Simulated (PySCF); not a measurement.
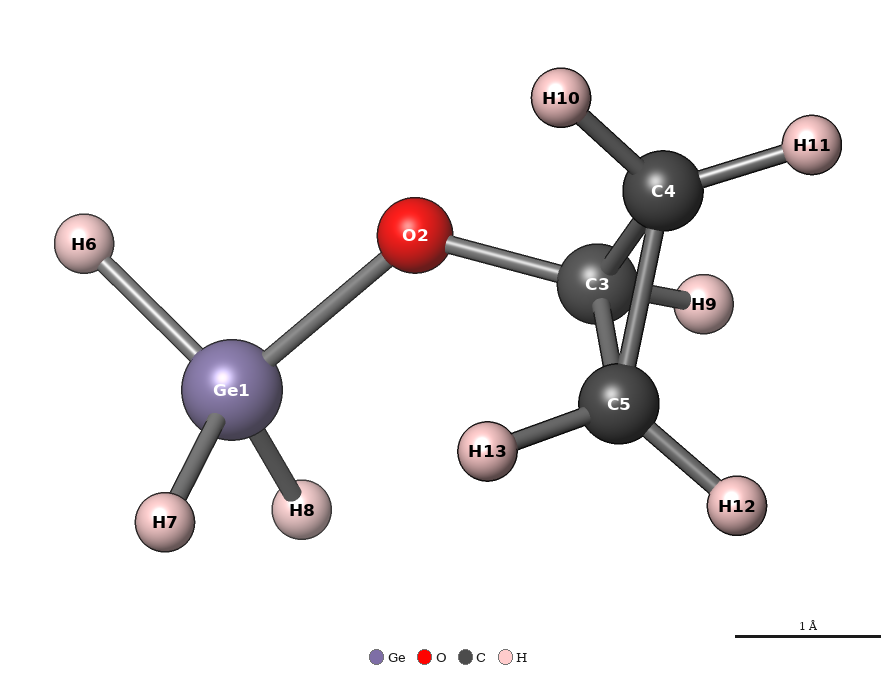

Orthographic view with a scale bar. Geometry: an end point of a reaction path computed with GFN2-xTB.

Reconstruct the coordinates (Å) as seen: x to the right, y up, z towards the viewer, origin at the mean of the atomic positions.

```xyz
13
C3H8GeO
Ge  -1.79  -0.42  -1.26
O   -0.52   0.65  -0.70
C    0.74   0.31  -0.21
C    1.19   0.96   1.06
C    0.89  -0.51   1.03
H   -2.81   0.59  -1.64
H   -2.25  -1.33  -0.15
H   -1.31  -1.24  -2.42
H    1.47   0.18  -1.00
H    0.49   1.60   1.56
H    2.22   1.27   1.14
H    1.70  -1.22   1.08
H   -0.02  -0.84   1.51
```

Run time: the PBE0/pcSseg-1 NMR shielding run behind this (13 atoms in its input) took 35 s on one thread of Arm Neoverse N1, with a peak memory of 0.68 GiB. The host was shared, so the time is rough.
